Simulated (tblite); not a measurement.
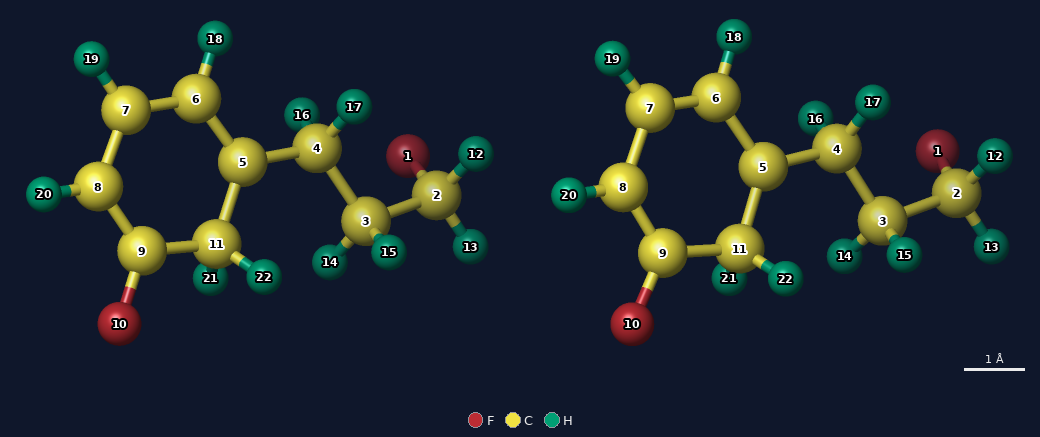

Two geometries of C₉H₁₁F₂ (charge +1), drawn at one scale. One is the start of a relaxation, the other its converged end. Style: ball-and-stick. Shown at a tilt.

All numbers below come from GFN2-xTB geometry optimisation, gas phase (tblite 0.8.0). 

### Which geometry has the lower energy?

The left one is the relaxed one. The largest moves after the best rigid fit, 0.18 Å, are those of F1 and H14. By element the largest moves are F 0.18 Å, H 0.18 Å, C 0.09 Å. Some distances before and after: C5–C6 1.470 → 1.385 Å, C6–C7 1.318 → 1.388 Å, C7–C8 1.447 → 1.401 Å, C9–C11 1.515 → 1.470 Å. Bond angles that change, for instance: H21–C11–H22 113.0° → 101.7°, F10–C9–C11 120.8° → 115.6°, C3–C4–H17 114.7° → 109.7°. Over 63 geometry steps the energy falls by 61.3 kJ/mol.

Cost: the GFN2-xTB geometry optimisation behind this (22 atoms in its input) took 0.56 s of wall time on one thread of Arm Neoverse V1, with a peak memory of 0.18 GiB. The host was shared with other jobs, which can slow a run.
